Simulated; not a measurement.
# CsZn2Se2: what a guessed cell relaxes into

The task: take a trial cell of CsZn2Se2 to zero force and stress.

Method: DFT PBE, scalar-relativistic, plane waves, PAW.

### Step 1. The structure to begin with

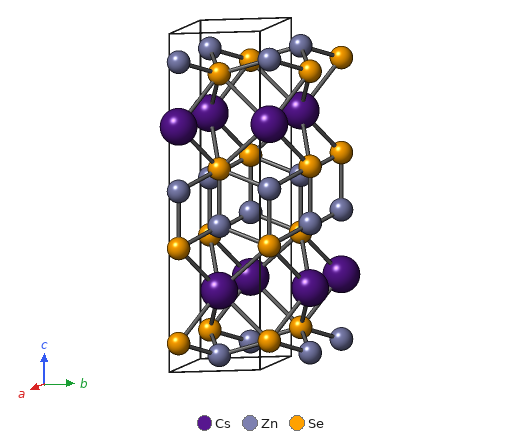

The starting structure, seen slightly off an axis (caesium purple, zinc blue, selenium orange). 2×2×1 cells are drawn.

As a file:

```
Cs Zn Se
1.0
     4.17927    0.00000    0.00000
    -2.08964    3.61935    0.00000
     0.00000    0.00000   15.52631
Cs Zn Se
2 4 4
Direct
  0.33333 0.66667 0.25000
  0.66667 0.33333 0.75000
  0.33333 0.66667 0.05907
  0.66667 0.33333 0.94093
  0.66667 0.33333 0.55907
  0.33333 0.66667 0.44093
  0.33333 0.66667 0.89042
  0.66667 0.33333 0.10958
  0.66667 0.33333 0.39042
  0.33333 0.66667 0.60958
```

The cell is invented: Cs between sheets of the ZnAs type, stage 1 (P6_3/mmc, No. 194). Lengths come from tabulated atomic sizes and are only a guess.

### Step 2. A first look at the guess

The input, input.yaml:

```yaml
crystal:
  lattice:
    - [4.17927101, 0.0, 0.0]
    - [-2.08963551, 3.61935487, 0.0]
    - [0.0, 0.0, 15.52630975]
  atoms:
    - { symbol: Cs, position: [0.33333333, 0.66666667, 0.25] }
    - { symbol: Cs, position: [0.66666667, 0.33333333, 0.75] }
    - { symbol: Zn, position: [0.33333333, 0.66666667, 0.05907347] }
    - { symbol: Zn, position: [0.66666667, 0.33333333, 0.94092653] }
    - { symbol: Zn, position: [0.66666667, 0.33333333, 0.55907347] }
    - { symbol: Zn, position: [0.33333333, 0.66666667, 0.44092653] }
    - { symbol: Se, position: [0.33333333, 0.66666667, 0.89042165] }
    - { symbol: Se, position: [0.66666667, 0.33333333, 0.10957835] }
    - { symbol: Se, position: [0.66666667, 0.33333333, 0.39042165] }
    - { symbol: Se, position: [0.33333333, 0.66666667, 0.60957835] }
basis:
  ecutwfc: 420
kpoints:
  mp_grid: { grid: [6, 6, 1] }
hamiltonian:
  xc: pbe
scf:
  occupations: { method: gaussian, width: 0.1 }
  lower_state_search: "off"
output:
  forces: true
  stress: true
  eigenvalues: true
```

On the command line:

```
dft run input.yaml --threads 1 --pin off --max-ram 2560MiB --backend cpu --events-out ev --progress --plain --runs-dir out
```

What it wrote (excerpt; [...] marks lines left out):

```text
Warning: RAYON_NUM_THREADS=1 ignored (pool sized by the plan → 1); use --threads N
[...]
Pseudopotentials: kind: paw
Pseudopotential: Cs, paw, valence charge 9, recommended cutoff 420 eV (normal), Cs.paw
Pseudopotential: Zn, paw, valence charge 12, recommended cutoff 420 eV (normal), Zn.paw
Pseudopotential: Se, paw, valence charge 16, recommended cutoff 420 eV (normal), Se.paw
Functional definition: PBE
[...]
Crystal: 10 atoms, lattice volume = 234.855 Å³
Basis set: ecut = 420 eV, 4509 PW (Γ), exchange–correlation on 60×60×216 points (8 copies of the dense FFT grid, shifted against one another)
Bands: 78, of which v1, the nominal top of the filled ones, is band 65 counted from 1 (64 counted from 0)
[...]
Entropy (-TS):   -0.034680 eV (-3.468 meV/atom)
Fermi energy:    10.640745 eV
[...]
--- Forces (eV/Å), atoms counted from 1 ---
  atom   1  Cs     0.00000000     0.00000000     0.00000000
  atom   2  Cs    -0.00000000    -0.00000000     0.00000000
  atom   3  Zn     0.00000000    -0.00000000    -0.69337094
  atom   4  Zn     0.00000000     0.00000000     0.69337094
  atom   5  Zn    -0.00000000     0.00000000    -0.69337094
  atom   6  Zn    -0.00000000    -0.00000000     0.69337094
  atom   7  Se     0.00000000     0.00000000     1.35906830
  atom   8  Se    -0.00000000    -0.00000000    -1.35906830
[...]
--- Stress (GPa, compression-positive) ---
        8.206227       0.000000       0.000000
       -0.000000       8.206227       0.000000
        0.000000       0.000000      14.231654
  P = ⅓ Tr σ = 10.2147 GPa (102.147 kbar)
--- Band table (eV; the first three rows and the last of 7) ---
[...]
```

Wall time 11 s (1 thread of Intel Xeon at 2.70GHz, shared host); peak memory 0.56 GiB.

From the probe: pressure 10.2 GPa, largest force 1.36 eV/Å, gap on this mesh none (metal). A guess like this is first relaxed loosely on the coarse mesh.

[end of part 1 of 4]
